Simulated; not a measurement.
# Molecular dynamics, with input and output: GeHCl$_{2}$F (part 5 of 6)

Continued. System: GeHCl$_{2}$F. Method: RKS B3LYP-D4/def2-SVP. It belongs to a series of runs on one base structure; here: dynamics from the start.

Geometry of the input (Å):
```
Ge -0.0049  -0.0091  -0.0573
F  0.0160  0.0270  1.6740
Cl 2.0381  0.0238  -0.7081
Cl -0.9977  1.7766  -0.7086
H  -0.7336  -1.2716  -0.5148
```

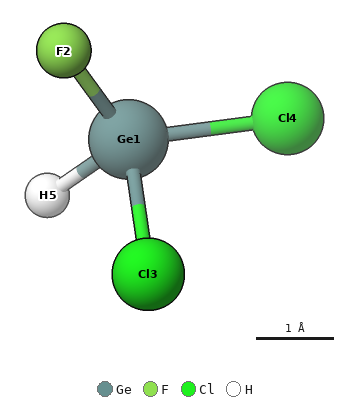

The geometry at step 169 of the log (ball-and-stick view, seen on its broad side; atoms are numbered from 1 in the order of the input).

Trajectory as extended XYZ, continued:
```
5
Properties=species:S:1:pos:R:3:forces:R:3 step=129 time_fs=64.5 energy=-84284.42838 temperature=1409.9
Ge   -0.0800   -0.0743    0.0481    0.4949   0.4631  -2.0258
F     0.0454   -0.1328    1.7521    0.0545   0.1823   0.5627
Cl    1.9743    0.2399   -0.8222   -0.8450  -0.9564   0.7225
Cl   -0.7753    1.7770   -0.8611   -0.5609  -0.1055   0.5749
H    -1.0946   -1.2235   -0.3618    0.8564   0.4165   0.1656
5
Properties=species:S:1:pos:R:3:forces:R:3 step=131 time_fs=65.5 energy=-84284.47308 temperature=1555.7
Ge   -0.0822   -0.0734    0.0469    0.8632   0.6218  -1.7505
F     0.0494   -0.1332    1.7571   -0.0054   0.1912   0.3411
Cl    1.9708    0.2389   -0.8213   -0.8070  -0.9300   0.7163
Cl   -0.7730    1.7771   -0.8613   -0.6070  -0.1084   0.5775
H    -1.0307   -1.2384   -0.3774    0.5562   0.2254   0.1156
5
Properties=species:S:1:pos:R:3:forces:R:3 step=133 time_fs=66.5 energy=-84284.50239 temperature=1659.2
Ge   -0.0842   -0.0723    0.0454    1.2447   0.8247  -1.4438
F     0.0533   -0.1335    1.7623   -0.0680   0.2007   0.1139
Cl    1.9669    0.2377   -0.8202   -0.7607  -0.8983   0.7075
Cl   -0.7709    1.7772   -0.8614   -0.6548  -0.1102   0.5782
H    -0.9636   -1.2525   -0.3926    0.2388  -0.0168   0.0443
5
Properties=species:S:1:pos:R:3:forces:R:3 step=135 time_fs=67.5 energy=-84284.51418 temperature=1712.9
Ge   -0.0861   -0.0712    0.0438    1.6080   1.0454  -1.1205
F     0.0573   -0.1337    1.7677   -0.1323   0.2102  -0.1126
Cl    1.9628    0.2362   -0.8189   -0.7047  -0.8610   0.6957
Cl   -0.7690    1.7773   -0.8613   -0.7037  -0.1104   0.5765
H    -0.8948   -1.2667   -0.4076   -0.0673  -0.2842  -0.0391
5
Properties=species:S:1:pos:R:3:forces:R:3 step=137 time_fs=68.5 energy=-84284.51050 temperature=1720.5
Ge   -0.0878   -0.0699    0.0420    1.9178   1.2398  -0.8022
F     0.0612   -0.1337    1.7730   -0.1969   0.2195  -0.3322
Cl    1.9585    0.2344   -0.8175   -0.6381  -0.8179   0.6803
Cl   -0.7672    1.7774   -0.8610   -0.7534  -0.1083   0.5722
H    -0.8258   -1.2824   -0.4230   -0.3295  -0.5331  -0.1181
5
Properties=species:S:1:pos:R:3:forces:R:3 step=138 time_fs=69.0 energy=-84284.50447 temperature=1711.1
Ge   -0.0886   -0.0692    0.0410    2.0430   1.3101  -0.6530
F     0.0631   -0.1337    1.7756   -0.2288   0.2240  -0.4379
Cl    1.9563    0.2335   -0.8166   -0.6006  -0.7942   0.6713
Cl   -0.7664    1.7774   -0.8609   -0.7783  -0.1060   0.5689
H    -0.7918   -1.2912   -0.4309   -0.4352  -0.6338  -0.1493
5
Properties=species:S:1:pos:R:3:forces:R:3 step=140 time_fs=70.0 energy=-84284.48792 temperature=1675.8
Ge   -0.0899   -0.0677    0.0391    2.2224   1.3643  -0.3899
F     0.0669   -0.1337    1.7807   -0.2910   0.2324  -0.6381
Cl    1.9517    0.2314   -0.8149   -0.5175  -0.7432   0.6501
Cl   -0.7650    1.7774   -0.8604   -0.8280  -0.0986   0.5597
H    -0.7252   -1.3111   -0.4472   -0.5860  -0.7549  -0.1818
5
Properties=species:S:1:pos:R:3:forces:R:3 step=142 time_fs=71.0 energy=-84284.46911 temperature=1628.7
Ge   -0.0909   -0.0660    0.0371    2.3085   1.2749  -0.1888
F     0.0706   -0.1334    1.7854   -0.3496   0.2402  -0.8209
Cl    1.9470    0.2291   -0.8129   -0.4237  -0.6879   0.6248
Cl   -0.7638    1.7774   -0.8597   -0.8767  -0.0866   0.5470
H    -0.6613   -1.3347   -0.4645   -0.6584  -0.7407  -0.1622
5
Properties=species:S:1:pos:R:3:forces:R:3 step=144 time_fs=72.0 energy=-84284.44890 temperature=1572.8
Ge   -0.0916   -0.0641    0.0350    2.3199   1.0375  -0.0554
F     0.0740   -0.1331    1.7898   -0.4035   0.2473  -0.9838
Cl    1.9422    0.2267   -0.8108   -0.3203  -0.6294   0.5956
Cl   -0.7628    1.7774   -0.8590   -0.9238  -0.0695   0.5308
H    -0.6006   -1.3617   -0.4825   -0.6722  -0.5859  -0.0872
5
Properties=species:S:1:pos:R:3:forces:R:3 step=146 time_fs=73.0 energy=-84284.42441 temperature=1501.5
Ge   -0.0920   -0.0621    0.0330    2.2861   0.6818   0.0194
F     0.0773   -0.1327    1.7936   -0.4517   0.2538  -1.1256
Cl    1.9373    0.2240   -0.8086   -0.2087  -0.5690   0.5626
Cl   -0.7620    1.7773   -0.8580   -0.9686  -0.0473   0.5114
H    -0.5432   -1.3914   -0.5008   -0.6571  -0.3193   0.0321
5
Properties=species:S:1:pos:R:3:forces:R:3 step=148 time_fs=74.0 energy=-84284.39161 temperature=1405.9
Ge   -0.0921   -0.0600    0.0309    2.2345   0.2591   0.0538
F     0.0803   -0.1321    1.7968   -0.4936   0.2598  -1.2457
Cl    1.9323    0.2212   -0.8062   -0.0903  -0.5079   0.5262
Cl   -0.7616    1.7772   -0.8570   -1.0103  -0.0208   0.4895
H    -0.4892   -1.4226   -0.5190   -0.6403   0.0099   0.1762
5
Properties=species:S:1:pos:R:3:forces:R:3 step=150 time_fs=75.0 energy=-84284.34836 temperature=1281.7
Ge   -0.0919   -0.0578    0.0289    2.1830  -0.1768   0.0681
F     0.0830   -0.1314    1.7994   -0.5292   0.2653  -1.3446
Cl    1.9274    0.2183   -0.8036    0.0336  -0.4470   0.4868
Cl   -0.7614    1.7772   -0.8558   -1.0482   0.0088   0.4660
H    -0.4384   -1.4536   -0.5362   -0.6391   0.3496   0.3237
5
Properties=species:S:1:pos:R:3:forces:R:3 step=152 time_fs=76.0 energy=-84284.29586 temperature=1133.4
Ge   -0.0914   -0.0558    0.0269    2.1383  -0.5832   0.0785
F     0.0855   -0.1305    1.8013   -0.5585   0.2704  -1.4227
Cl    1.9224    0.2153   -0.8009    0.1618  -0.3871   0.4445
Cl   -0.7615    1.7771   -0.8545   -1.0820   0.0401   0.4418
H    -0.3910   -1.4827   -0.5518   -0.6596   0.6597   0.4579
5
Properties=species:S:1:pos:R:3:forces:R:3 step=154 time_fs=77.0 energy=-84284.23820 temperature=972.9
Ge   -0.0907   -0.0538    0.0249    2.0998  -0.9337   0.0948
F     0.0877   -0.1296    1.8025   -0.5820   0.2751  -1.4808
Cl    1.9176    0.2122   -0.7982    0.2936  -0.3286   0.3997
Cl   -0.7618    1.7771   -0.8531   -1.1112   0.0712   0.4179
H    -0.3469   -1.5086   -0.5651   -0.7002   0.9160   0.5685
5
Properties=species:S:1:pos:R:3:forces:R:3 step=156 time_fs=78.0 energy=-84284.18098 temperature=815.6
Ge   -0.0896   -0.0519    0.0229    2.0629  -1.2161   0.1211
F     0.0895   -0.1285    1.8029   -0.6001   0.2794  -1.5199
Cl    1.9129    0.2091   -0.7953    0.4284  -0.2719   0.3525
Cl   -0.7625    1.7770   -0.8515   -1.1356   0.1003   0.3951
H    -0.3065   -1.5299   -0.5756   -0.7556   1.1082   0.6511
5
Properties=species:S:1:pos:R:3:forces:R:3 step=158 time_fs=79.0 energy=-84284.12980 temperature=676.1
Ge   -0.0883   -0.0502    0.0210    2.0225  -1.4272   0.1579
F     0.0911   -0.1272    1.8025   -0.6134   0.2833  -1.5405
Cl    1.9083    0.2058   -0.7924    0.5659  -0.2170   0.3032
Cl   -0.7635    1.7770   -0.8499   -1.1550   0.1260   0.3743
H    -0.2699   -1.5459   -0.5830   -0.8201   1.2348   0.7051
5
Properties=species:S:1:pos:R:3:forces:R:3 step=160 time_fs=80.0 energy=-84284.08923 temperature=566.2
Ge   -0.0868   -0.0487    0.0191    1.9747  -1.5677   0.2040
F     0.0923   -0.1258    1.8014   -0.6222   0.2868  -1.5431
Cl    1.9038    0.2026   -0.7893    0.7055  -0.1640   0.2518
Cl   -0.7648    1.7770   -0.8482   -1.1693   0.1469   0.3558
H    -0.2374   -1.5559   -0.5870   -0.8887   1.2979   0.7314
5
Properties=species:S:1:pos:R:3:forces:R:3 step=162 time_fs=81.0 energy=-84284.06228 temperature=493.2
Ge   -0.0849   -0.0474    0.0172    1.9165  -1.6387   0.2583
F     0.0932   -0.1243    1.7995   -0.6270   0.2899  -1.5281
Cl    1.8996    0.1992   -0.7863    0.8470  -0.1130   0.1985
Cl   -0.7664    1.7771   -0.8464   -1.1786   0.1621   0.3402
H    -0.2093   -1.5597   -0.5875   -0.9579   1.2997   0.7311
5
Properties=species:S:1:pos:R:3:forces:R:3 step=163 time_fs=81.5 energy=-84284.05437 temperature=471.7
Ge   -0.0839   -0.0468    0.0163    1.8830  -1.6482   0.2882
F     0.0935   -0.1235    1.7982   -0.6280   0.2914  -1.5139
Cl    1.8976    0.1976   -0.7847    0.9183  -0.0883   0.1712
Cl   -0.7674    1.7771   -0.8454   -1.1813   0.1673   0.3334
H    -0.1969   -1.5592   -0.5864   -0.9919   1.2778   0.7211
5
Properties=species:S:1:pos:R:3:forces:R:3 step=165 time_fs=82.5 energy=-84284.04956 temperature=457.9
Ge   -0.0817   -0.0459    0.0145    1.8066  -1.6136   0.3533
F     0.0940   -0.1218    1.7952   -0.6273   0.2941  -1.4724
Cl    1.8938    0.1942   -0.7816    1.0611  -0.0409   0.1155
Cl   -0.7694    1.7773   -0.8435   -1.1829   0.1726   0.3223
H    -0.1759   -1.5538   -0.5817   -1.0575   1.1878   0.6812
5
Properties=species:S:1:pos:R:3:forces:R:3 step=167 time_fs=83.5 energy=-84284.05798 temperature=479.5
Ge   -0.0793   -0.0451    0.0128    1.7177  -1.5040   0.4262
F     0.0941   -0.1199    1.7914   -0.6231   0.2966  -1.4130
Cl    1.8902    0.1909   -0.7784    1.2034   0.0035   0.0586
Cl   -0.7718    1.7775   -0.8415   -1.1794   0.1711   0.3143
H    -0.1600   -1.5426   -0.5737   -1.1187   1.0329   0.6139
5
Properties=species:S:1:pos:R:3:forces:R:3 step=169 time_fs=84.5 energy=-84284.07645 temperature=528.2
Ge   -0.0766   -0.0446    0.0111    1.6171  -1.3140   0.5076
F     0.0939   -0.1179    1.7868   -0.6153   0.2991  -1.3352
Cl    1.8870    0.1876   -0.7752    1.3435   0.0439   0.0009
Cl   -0.7746    1.7777   -0.8394   -1.1706   0.1630   0.3091
H    -0.1493   -1.5266   -0.5628   -1.1747   0.8080   0.5176
5
Properties=species:S:1:pos:R:3:forces:R:3 step=171 time_fs=85.5 energy=-84284.10054 temperature=592.9
Ge   -0.0737   -0.0442    0.0094    1.5064  -1.0388   0.5976
F     0.0933   -0.1157    1.7816   -0.6038   0.3016  -1.2386
Cl    1.8841    0.1842   -0.7721    1.4791   0.0793  -0.0571
Cl   -0.7776    1.7779   -0.8371   -1.1567   0.1489   0.3067
H    -0.1444   -1.5066   -0.5494   -1.2250   0.5090   0.3913
5
Properties=species:S:1:pos:R:3:forces:R:3 step=173 time_fs=86.5 energy=-84284.12541 temperature=661.3
Ge   -0.0706   -0.0440    0.0079    1.3886  -0.6801   0.6940
F     0.0925   -0.1133    1.7758   -0.5884   0.3041  -1.1225
Cl    1.8817    0.1809   -0.7689    1.6076   0.1083  -0.1145
Cl   -0.7810    1.7783   -0.8349   -1.1377   0.1298   0.3063
H    -0.1452   -1.4842   -0.5341   -1.2701   0.1379   0.2367
5
Properties=species:S:1:pos:R:3:forces:R:3 step=175 time_fs=87.5 energy=-84284.14735 temperature=724.0
Ge   -0.0674   -0.0438    0.0064    1.2673  -0.2532   0.7889
F     0.0914   -0.1108    1.7693   -0.5689   0.3066  -0.9865
Cl    1.8796    0.1776   -0.7657    1.7262   0.1294  -0.1707
Cl   -0.7847    1.7786   -0.8325   -1.1137   0.1072   0.3075
H    -0.1522   -1.4611   -0.5176   -1.3108  -0.2900   0.0608
5
Properties=species:S:1:pos:R:3:forces:R:3 step=177 time_fs=88.5 energy=-84284.16573 temperature=779.5
Ge   -0.0639   -0.0437    0.0050    1.1461   0.2053   0.8673
F     0.0899   -0.1081    1.7623   -0.5450   0.3089  -0.8304
Cl    1.8780    0.1743   -0.7626    1.8319   0.1415  -0.2247
Cl   -0.7887    1.7790   -0.8300   -1.0851   0.0826   0.3095
H    -0.1655   -1.4392   -0.5007   -1.3478  -0.7383  -0.1218
5
Properties=species:S:1:pos:R:3:forces:R:3 step=179 time_fs=89.5 energy=-84284.18449 temperature=837.9
Ge   -0.0602   -0.0436    0.0037    1.0254   0.6335   0.9066
F     0.0882   -0.1053    1.7549   -0.5163   0.3107  -0.6544
Cl    1.8769    0.1710   -0.7595    1.9221   0.1437  -0.2757
Cl   -0.7931    1.7794   -0.8274   -1.0522   0.0578   0.3115
H    -0.1853   -1.4208   -0.4844   -1.3791  -1.1457  -0.2880
5
Properties=species:S:1:pos:R:3:forces:R:3 step=181 time_fs=90.5 energy=-84284.21149 temperature=919.4
Ge   -0.0564   -0.0433    0.0026    0.8993   0.9527   0.8806
F     0.0862   -0.1022    1.7470   -0.4829   0.3117  -0.4594
Cl    1.8764    0.1678   -0.7565    1.9954   0.1356  -0.3232
Cl   -0.7977    1.7798   -0.8247   -1.0152   0.0342   0.3127
H    -0.2119   -1.4077   -0.4692   -1.3966  -1.4341  -0.4106
5
Properties=species:S:1:pos:R:3:forces:R:3 step=183 time_fs=91.5 energy=-84284.25480 temperature=1044.9
Ge   -0.0525   -0.0430    0.0015    0.7534   1.0889   0.7681
F     0.0840   -0.0990    1.7389   -0.4450   0.3114  -0.2470
Cl    1.8763    0.1645   -0.7535    2.0513   0.1176  -0.3668
Cl   -0.8027    1.7802   -0.8219   -0.9746   0.0130   0.3126
H    -0.2454   -1.4013   -0.4560   -1.3851  -1.5309  -0.4669
5
Properties=species:S:1:pos:R:3:forces:R:3 step=185 time_fs=92.5 energy=-84284.31712 temperature=1221.4
Ge   -0.0484   -0.0425    0.0006    0.5677   1.0038   0.5633
F     0.0815   -0.0956    1.7306   -0.4029   0.3094  -0.0195
Cl    1.8769    0.1613   -0.7506    2.0909   0.0912  -0.4065
Cl   -0.8079    1.7807   -0.8190   -0.9308  -0.0053   0.3108
H    -0.2858   -1.4022   -0.4448   -1.3248  -1.3990  -0.4481
5
Properties=species:S:1:pos:R:3:forces:R:3 step=187 time_fs=93.5 energy=-84284.39234 temperature=1433.0
Ge   -0.0442   -0.0418   -0.0003    0.3248   0.7141   0.2801
F     0.0788   -0.0921    1.7223   -0.3575   0.3054   0.2195
Cl    1.8780    0.1581   -0.7478    2.1158   0.0581  -0.4422
Cl   -0.8135    1.7811   -0.8161   -0.8838  -0.0208   0.3073
H    -0.3328   -1.4097   -0.4357   -1.1993  -1.0569  -0.3647
5
Properties=species:S:1:pos:R:3:forces:R:3 step=188 time_fs=94.0 energy=-84284.43083 temperature=1541.3
Ge   -0.0421   -0.0415   -0.0008    0.1797   0.5120   0.1178
F     0.0774   -0.0902    1.7181   -0.3338   0.3026   0.3421
Cl    1.8787    0.1564   -0.7465    2.1234   0.0398  -0.4587
Cl   -0.8164    1.7813   -0.8145   -0.8592  -0.0276   0.3050
H    -0.3586   -1.4156   -0.4319   -1.1101  -0.8269  -0.3063
5
Properties=species:S:1:pos:R:3:forces:R:3 step=190 time_fs=95.0 energy=-84284.50038 temperature=1737.9
Ge   -0.0378   -0.0407   -0.0016   -0.1535   0.0472  -0.2265
F     0.0744   -0.0864    1.7099   -0.2852   0.2958   0.5901
Cl    1.8807    0.1532   -0.7438    2.1303   0.0011  -0.4888
Cl   -0.8224    1.7818   -0.8114   -0.8079  -0.0398   0.2996
H    -0.4144   -1.4299   -0.4251   -0.8836  -0.3043  -0.1744
5
Properties=species:S:1:pos:R:3:forces:R:3 step=192 time_fs=96.0 energy=-84284.55046 temperature=1880.7
Ge   -0.0335   -0.0400   -0.0025   -0.5284  -0.4274  -0.5705
F     0.0712   -0.0824    1.7019   -0.2360   0.2874   0.8367
Cl    1.8833    0.1500   -0.7413    2.1269  -0.0386  -0.5148
Cl   -0.8286    1.7822   -0.8081   -0.7541  -0.0509   0.2932
H    -0.4746   -1.4458   -0.4191   -0.6085   0.2295  -0.0446
5
Properties=species:S:1:pos:R:3:forces:R:3 step=194 time_fs=97.0 energy=-84284.57571 temperature=1952.7
Ge   -0.0293   -0.0392   -0.0035   -0.9198  -0.8464  -0.8900
F     0.0679   -0.0782    1.6943   -0.1872   0.2779   1.0752
Cl    1.8865    0.1467   -0.7389    2.1137  -0.0777  -0.5363
Cl   -0.8350    1.7826   -0.8048   -0.6979  -0.0616   0.2864
H    -0.5379   -1.4607   -0.4134   -0.3089   0.7078   0.0647
5
Properties=species:S:1:pos:R:3:forces:R:3 step=196 time_fs=98.0 energy=-84284.57794 temperature=1956.6
Ge   -0.0252   -0.0386   -0.0046   -1.3029  -1.1745  -1.1697
F     0.0645   -0.0739    1.6873   -0.1398   0.2678   1.2978
Cl    1.8902    0.1434   -0.7367    2.0904  -0.1148  -0.5527
Cl   -0.8416    1.7830   -0.8014   -0.6397  -0.0727   0.2793
H    -0.6027   -1.4722   -0.4073   -0.0080   1.0942   0.1452
5
Properties=species:S:1:pos:R:3:forces:R:3 step=198 time_fs=99.0 energy=-84284.56382 temperature=1908.8
Ge   -0.0213   -0.0382   -0.0058   -1.6582  -1.4018  -1.4020
F     0.0611   -0.0694    1.6809   -0.0946   0.2575   1.4968
Cl    1.8945    0.1401   -0.7346    2.0561  -0.1494  -0.5633
Cl   -0.8484    1.7834   -0.7979   -0.5800  -0.0842   0.2722
H    -0.6675   -1.4784   -0.4006    0.2767   1.3779   0.1963
5
Properties=species:S:1:pos:R:3:forces:R:3 step=200 time_fs=100.0 energy=-84284.54196 temperature=1831.9
Ge   -0.0176   -0.0379   -0.0072   -1.9731  -1.5345  -1.5833
F     0.0576   -0.0649    1.6754   -0.0519   0.2474   1.6646
Cl    1.8993    0.1367   -0.7327    2.0098  -0.1811  -0.5676
Cl   -0.8554    1.7837   -0.7943   -0.5193  -0.0962   0.2650
H    -0.7306   -1.4781   -0.3929    0.5345   1.5644   0.2213
5
Properties=species:S:1:pos:R:3:forces:R:3 step=202 time_fs=101.0 energy=-84284.52062 temperature=1748.1
Ge   -0.0142   -0.0379   -0.0089   -2.2404  -1.5846  -1.7116
F     0.0541   -0.0603    1.6707   -0.0118   0.2379   1.7945
Cl    1.9047    0.1333   -0.7309    1.9504  -0.2101  -0.5654
Cl   -0.8624    1.7841   -0.7907   -0.4578  -0.1083   0.2577
H    -0.7908   -1.4704   -0.3843    0.7596   1.6650   0.2247
5
Properties=species:S:1:pos:R:3:forces:R:3 step=204 time_fs=102.0 energy=-84284.50642 temperature=1675.1
Ge   -0.0112   -0.0380   -0.0107   -2.4558  -1.5639  -1.7855
F     0.0507   -0.0555    1.6669    0.0258   0.2290   1.8815
Cl    1.9105    0.1299   -0.7293    1.8771  -0.2367  -0.5565
Cl   -0.8695    1.7844   -0.7871   -0.3961  -0.1196   0.2502
H    -0.8469   -1.4548   -0.3747    0.9490   1.6913   0.2103
5
Properties=species:S:1:pos:R:3:forces:R:3 step=206 time_fs=103.0 energy=-84284.50365 temperature=1624.2
Ge   -0.0084   -0.0384   -0.0127   -2.6162  -1.4815  -1.8044
F     0.0472   -0.0508    1.6642    0.0613   0.2205   1.9221
Cl    1.9168    0.1265   -0.7279    1.7897  -0.2614  -0.5410
Cl   -0.8766    1.7846   -0.7835   -0.3346  -0.1296   0.2421
H    -0.8977   -1.4313   -0.3642    1.0998   1.6520   0.1811
5
Properties=species:S:1:pos:R:3:forces:R:3 step=208 time_fs=104.0 energy=-84284.51408 temperature=1599.5
Ge   -0.0061   -0.0389   -0.0150   -2.7187  -1.3430  -1.7688
F     0.0439   -0.0459    1.6624    0.0951   0.2123   1.9156
Cl    1.9234    0.1231   -0.7267    1.6884  -0.2845  -0.5193
Cl   -0.8836    1.7848   -0.7798   -0.2736  -0.1373   0.2335
H    -0.9426   -1.4004   -0.3529    1.2087   1.5525   0.1390
5
Properties=species:S:1:pos:R:3:forces:R:3 step=210 time_fs=105.0 energy=-84284.53690 temperature=1597.9
Ge   -0.0042   -0.0396   -0.0174   -2.7590  -1.1510  -1.6802
F     0.0407   -0.0411    1.6617    0.1276   0.2040   1.8633
Cl    1.9304    0.1196   -0.7256    1.5737  -0.3064  -0.4920
Cl   -0.8907    1.7850   -0.7761   -0.2135  -0.1419   0.2240
H    -0.9810   -1.3626   -0.3413    1.2711   1.3953   0.0849
```

Timing: the B3LYP-D4/def2-SVP dynamics run behind this (5 atoms in its input) took 8.7 min of wall time on 2 threads of Arm Neoverse V1, with a peak memory of 0.19 GiB. Launch command: `dft run input.yaml --threads 2 --pin off --max-ram 3072MiB --backend cpu --events-out ev --progress --plain --runs-dir out`. The host was shared with other jobs. The program was a development build.
